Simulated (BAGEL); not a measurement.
# GaCl (SMILES [Cl][Ga]) at HF/3-21G (density fitting with qzvpp-jkfit)

Aim: the electronic atomisation energy of GaCl at HF/3-21G (density fitting with qzvpp-jkfit), from 3 runs. 

The results are computed with BAGEL 1.2.2.

18 further runs of the same task are left out: 6 that didn't finish, 12 set aside as unsound or not needed.

## (1) The molecule

GaCl: 2 atoms, total charge 0, spin state singlet. SMILES: `[Cl][Ga]`. Geometry: a GFN2-xTB relaxation, a rough one for these elements and not checked as a minimum.

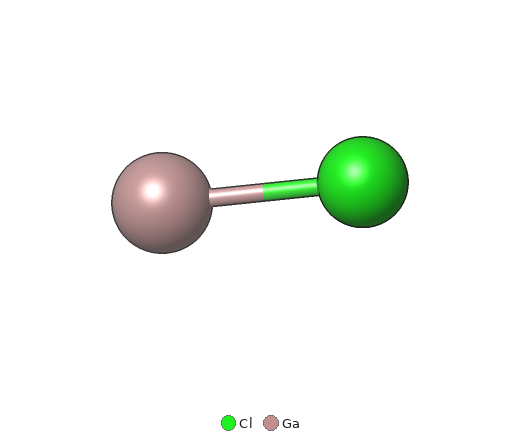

Viewed from a chosen angle; chlorine green, gallium pink.

## (2) The energy at HF/3-21G (density fitting with qzvpp-jkfit)

The input, job.json:

```json
{ "bagel": [

{
  "title": "molecule",
  "basis": "3-21g",
  "df_basis": "qzvpp-jkfit",
  "angstrom": true,
  "geometry": [
    { "atom": "Cl", "xyz": [       0.000000,       0.000000,       0.000000 ] },
    { "atom": "Ga", "xyz": [       0.000000,       0.000000,       2.168600 ] }
  ]
},

{ "title": "hf" },

{ "title": "print", "file": "orbitals.molden", "orbitals": true }

]}
```

Run with:

```bash
BAGEL_NUM_THREADS=1 BAGEL job.json > job.out
```

Output:

```text
* using 1 threads per process

  ===============================================================
  ===============================================================

  *** Geometry ***

  { "atom" : "Cl", "xyz" : [      0.000000,      0.000000,      0.000000 ] },
  { "atom" : "Ga", "xyz" : [      0.000000,      0.000000,      4.098060 ] },

  Number of auxiliary basis functions:      394

  Since a DF basis is specified, we compute 2- and 3-index integrals:
    o Being stored without compression. Storage requirement is 0.004 GB

  Number of basis functions:       35
  Number of electrons      :       48

    * METHOD: MOLECULE                             0.10

  *** RHF ***

  === Nuclear Repulsion ===
   128.5974315333

      * DIIS with orbital gradients will be used.

  === RHF iteration (3-21g) ===
      0      -2371.15553746          0.01114948           0.02
      1      -2371.19152568          0.00493148           0.02
      2      -2371.19780293          0.00053270           0.02
      3      -2371.19802350          0.00011826           0.02
      4      -2371.19803284          0.00003108           0.02
      5      -2371.19803337          0.00000318           0.02
      6      -2371.19803337          0.00000056           0.02
      7      -2371.19803337          0.00000011           0.02
      8      -2371.19803337          0.00000002           0.02
      9      -2371.19803337          0.00000000           0.02
    * SCF iteration converged.

    * Permanent dipole moment:
           (    0.000000,    -0.000000,    -1.166399) a.u.

    * METHOD: HF                                   0.26

    * METHOD: PRINT                                0.00

  ===============================================================
```

Wall time 0.48 s (1 thread of Arm Neoverse V1, shared host).

## (3) The Cl atom, same level

The input, hf.json:

```json
{ "bagel" : [

{
  "title" : "molecule",
  "basis" : "3-21g",
  "df_basis" : "qzvpp-jkfit",
  "angstrom" : "true",
  "geometry" : [
    { "atom" : "Cl", "xyz" : [       0.000000,       0.000000,       0.000000 ] }
  ]
},

{
  "title" : "uhf",
  "charge" : 0,
  "nopen" : 1
},

{
  "title" : "print",
  "file" : "orbitals.molden",
  "orbitals" : "true"
}

]}
```

Run with:

```bash
BAGEL_NUM_THREADS=1 BAGEL hf.json > hf.out
```

Output:

```text
* using 1 threads per process

  ===============================================================
  ===============================================================

  *** Geometry ***

  { "atom" : "Cl", "xyz" : [      0.000000,      0.000000,      0.000000 ] },

  Number of auxiliary basis functions:      128

  Since a DF basis is specified, we compute 2- and 3-index integrals:
    o Being stored without compression. Storage requirement is 0.000 GB

  Number of basis functions:       13
  Number of electrons      :       17

    * METHOD: MOLECULE                             0.02

  *** Open-shell HF ***

  === Nuclear Repulsion ===
     0.0000000000

      * DIIS with orbital gradients will be used.

  === UHF iteration (3-21g) ===
      0       -457.27445058          0.00939305           0.00
      1       -457.27633333          0.00180507           0.00
      2       -457.27647994          0.00051423           0.00
      3       -457.27650229          0.00009817           0.00
      4       -457.27650422          0.00003124           0.00
      5       -457.27650457          0.00000276           0.00
      6       -457.27650459          0.00000045           0.00
      7       -457.27650459          0.00000018           0.00
      8       -457.27650459          0.00000001           0.00
      9       -457.27650459          0.00000000           0.00
    * SCF iteration converged.

    * S^2 (UHF) is 0.7504

    * Permanent dipole moment:
           (   -0.000000,    -0.000000,    -0.000000) a.u.

    * METHOD: UHF                                  0.03

    * METHOD: PRINT                                0.00

  ===============================================================
```

Wall time 0.16 s (1 thread of Arm Neoverse V1, shared host).

## (4) The Ga atom at the same level

The input, input.json:

```json
{ "bagel": [

{
  "title": "molecule",
  "basis": "3-21g",
  "df_basis": "qzvpp-jkfit",
  "angstrom": "true",
  "geometry": [
    { "atom": "Ga", "xyz": [    0.000000,    0.000000,    0.000000 ] }
  ]
},
{ "title": "uhf", "nopen": 1 },
{ "title": "print", "file": "orbitals.molden", "orbitals": "true" }

]}
```

Run the same way, it converges to -1913.78932 Eh (log not shown).

## (5) What came out

Level: HF/3-21G (density fitting with qzvpp-jkfit).

| quantity | value |
| --- | --- |
| molecule: total energy | -2371.19803 Eh |
| molecule: dipole moment | 2.96 D |
| molecule: HOMO energy | -9.35 eV |
| molecule: LUMO energy | 0.78 eV |
| molecule: HOMO–LUMO gap | 10.13 eV |
| Cl atom: total energy | -457.27650 Eh |
| Cl atom: dipole moment | 0.00 D |
| Cl atom: ⟨S²⟩ | 0.750 |
| Ga atom: total energy | -1913.78932 Eh |
| Ga atom: dipole moment | 0.00 D |
| Ga atom: ⟨S²⟩ | 0.750 |
| electronic atomisation energy | 3.598 eV |

In words: Taking the molecule apart into free atoms costs 3.60 eV (347 kJ/mol), before zero-point energy and without spin-orbit coupling. Hartree–Fock lacks the correlation of the bonding pairs, which as a rule makes this value much too low; in minimal bases other errors can mask that. The basis has no polarisation functions, which makes bonds too weak.
